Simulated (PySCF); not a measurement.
C6H9NOSi (SMILES CO[SiH2]c1ccncc1)

```yaml
atoms:
  - { symbol: C, position_ang: [3.4269, 0.3565, 0.1336] }
  - { symbol: O, position_ang: [2.0288, 0.2988, 0.1567] }
  - { symbol: Si, position_ang: [1.0877, -0.3313, -1.0600] }
  - { symbol: C, position_ang: [-0.7012, -0.1508, -0.5403] }
  - { symbol: C, position_ang: [-1.3770, 1.0713, -0.6500] }
  - { symbol: C, position_ang: [-2.7050, 1.1563, -0.2336] }
  - { symbol: N, position_ang: [-3.3841, 0.1268, 0.2658] }
  - { symbol: C, position_ang: [-2.7510, -1.0379, 0.3691] }
  - { symbol: C, position_ang: [-1.4235, -1.2293, -0.0159] }
  - { symbol: H, position_ang: [3.8023, 0.9907, -0.6911] }
  - { symbol: H, position_ang: [3.7785, 0.7909, 1.0814] }
  - { symbol: H, position_ang: [3.8844, -0.6451, 0.0289] }
  - { symbol: H, position_ang: [1.3290, 0.4196, -2.3327] }
  - { symbol: H, position_ang: [1.3985, -1.7802, -1.2712] }
  - { symbol: H, position_ang: [-0.8807, 1.9578, -1.0546] }
  - { symbol: H, position_ang: [-3.2461, 2.1069, -0.3099] }
  - { symbol: H, position_ang: [-3.3298, -1.8731, 0.7810] }
  - { symbol: H, position_ang: [-0.9645, -2.2156, 0.0944] }
```

Geometry: PBE0-D3(BJ)/def2-SVP.

All numbers below come from PBE0/def2-SVPD, SCF density, gas phase in PySCF 2.14.0.

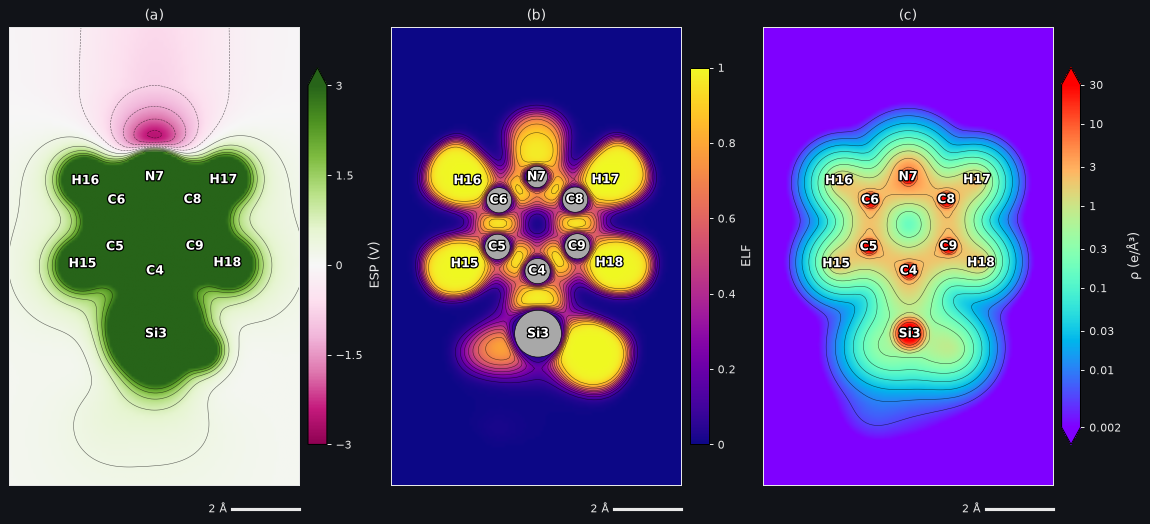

Figure 1. (a) electrostatic potential; (b) ELF; (c) electron density on the plane of atoms C9, C8 and H17. Grey discs cover the atomic cores in the ELF map.

Question: Describe what can be read from this map.

Answer: The plane passes through Si, C, N and H nuclei. C–N (1.33 Å): ρ is about 2.5 e/Å³ halfway; the ELF peaks at about 0.90 between the atoms (localised, covalent bonding). C–C (1.39 Å): ρ is about 2.1 e/Å³ halfway; the ELF peaks at about 0.95 between the atoms, as expected for a covalent bond. C–Si (1.87 Å): the density is about 0.98 e/Å³ at the midpoint; the ELF peaks at about 1 between the atoms: a covalent bond. C–H (1.09 Å): ρ is about 2 e/Å³ halfway; the ELF climbs to about 1 towards the hydrogen, as it does in any bond to H; an ordinary covalent bond to hydrogen. The ELF also peaks beside N7, away from the bonds: lone-pair regions. In this plane, outside the dense part of the molecule, the potential is most negative (−2.5 V) near N7.

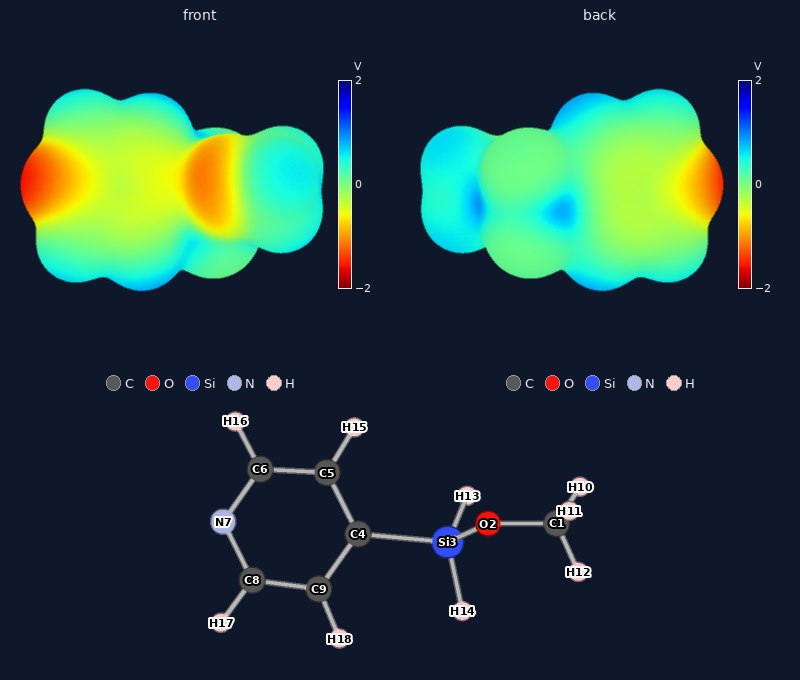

Figure 2. The molecular electrostatic potential painted on the density surface at 0.001 e/bohr³, seen from the front and from behind; the colour scale runs from red (negative) to blue (positive). The bare structure is drawn below in the same view.

Question: Where is the surface potential most negative and most positive?

Answer: The most negative region (about −1.5 V) lies over N7, the most positive (about +0.8 V) over Si3, H15 and H18. N7 is a likely acceptor of a hydrogen bond.

Question: What dipole moment does the calculation give?

Answer: Its dipole moment is 2.61 D.

Time and hardware: the TDDFT PBE0/def2-SVPD run behind this (18 atoms in its input) took 14 min (wall time) on one thread of Arm Neoverse N1, with a peak memory of 1.1 GiB. The host was shared, so the time is rough.
